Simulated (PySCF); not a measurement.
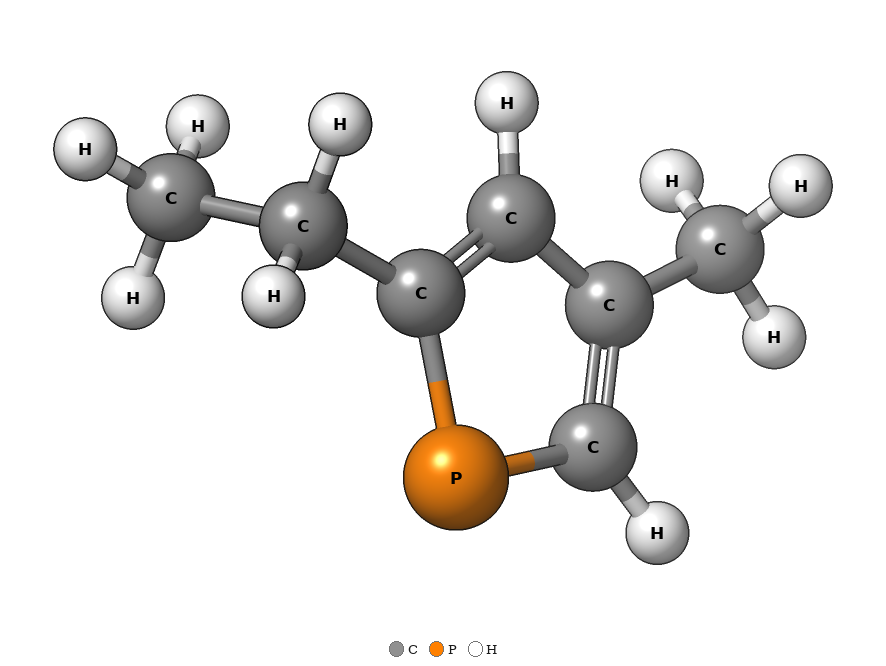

Charge −1, singlet. The geometry was computed by an optimisation with GFN2-xTB. No frequency run is at hand to confirm it as a minimum. Properties computed with CAM-B3LYP/def2-SVPD, gas phase (PySCF 2.14.0).

Predict the main results.

The species is C₇H₁₀P⁻ (`CCc1cc(C)c[p-]1`).
- HOMO energy (Kohn–Sham orbital): −1.42 eV
- mean static polarisability: 122.2 bohr³

The geometry is semi-empirical. Around P such bond lengths and angles can be off by a tenth of an ångström or more and by several degrees, and values that hang on the shape move with them.

The TDDFT CAM-B3LYP/def2-SVPD run behind this (18 atoms in its input) took 69 s of wall time on one thread of Arm Neoverse V1, with a peak memory of 1.2 GiB. The host was shared with other jobs.
